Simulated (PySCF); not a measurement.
C$_{3}$H$_{5}$N$_{2}$PS (SMILES CSc1[nH]ncp1)

```
atom    x (Å)    y (Å)    z (Å)
   C  -2.3576  -0.5009   0.3820
   S  -1.4173   1.0308   0.6018
   C   0.1989   0.4054   0.3997
   N   1.2380   1.2621   0.4964
   N   2.4465   0.7500   0.3382
   C   2.3633  -0.5312   0.1138
   P   0.7438  -1.2202   0.0785
   H  -3.4066  -0.2446   0.4921
   H  -2.1642  -0.8996  -0.6104
   H  -2.0564  -1.2135   1.1452
   H   1.1431   2.2517   0.6781
   H   3.2696  -1.0905  -0.0351
```

Geometry: GFN2-xTB.

All numbers below come from PySCF, B3LYP/def2-SVPD, SCF density, gas phase.

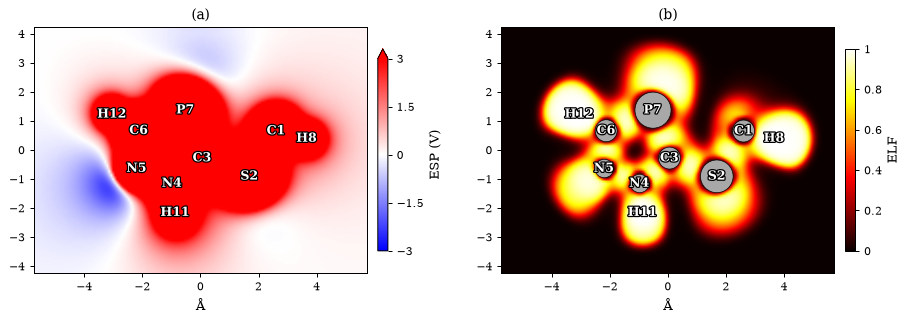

Figure 1. (a) molecular electrostatic potential; (b) ELF on the plane of atoms S2, C1 and H8. Grey discs cover the atomic cores in the ELF map.

Question: Interpret the plot.

Answer:
- The section cuts through C, S, N, P and H sites.
- C–N (1.30 Å): the ELF peaks at about 0.90 between the atoms, as expected for a covalent bond.
- N–N (1.32 Å): the ELF peaks at about 0.90 between the atoms (a covalent bond).
- C–P (1.74 Å): the ELF peaks at about 0.95 between the atoms (localised, covalent bonding).
- C–S (1.74 Å): the ELF peaks at about 0.95 between the atoms, as expected for a covalent bond.
- N–H (1.01 Å): the ELF climbs to about 1 towards the hydrogen, as it does in any bond to H: an ordinary covalent bond to hydrogen.
- The ELF also peaks beside S2, N5 and P7, away from the bonds: lone-pair regions.
- In this plane, outside the dense part of the molecule, the potential is most negative (−2.2 V) near N5.

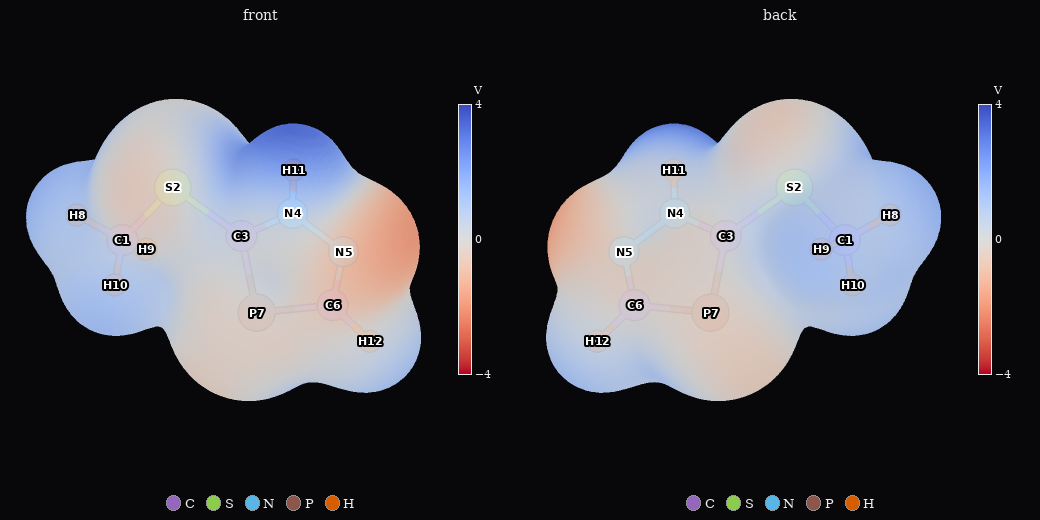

Figure 2. The electrostatic potential painted on the density surface at 0.004 e/bohr³, seen from the front and from behind; red is negative and blue positive.

Question: Which sites attract a positive test charge, and which a negative one?

Answer: A positive charge is drawn to the negative regions and a negative charge to the positive ones. The most negative region (about −1.8 V) lies over N5, the most positive (about +3.2 V) over H11. N5 is a likely acceptor of a hydrogen bond.

Question: What dipole moment does the calculation give?

Answer: Its dipole moment is 2.14 D.

Run time: the TDDFT B3LYP/def2-SVPD run behind this (12 atoms in its input) took 92 s of wall time on one thread (processor not recorded).
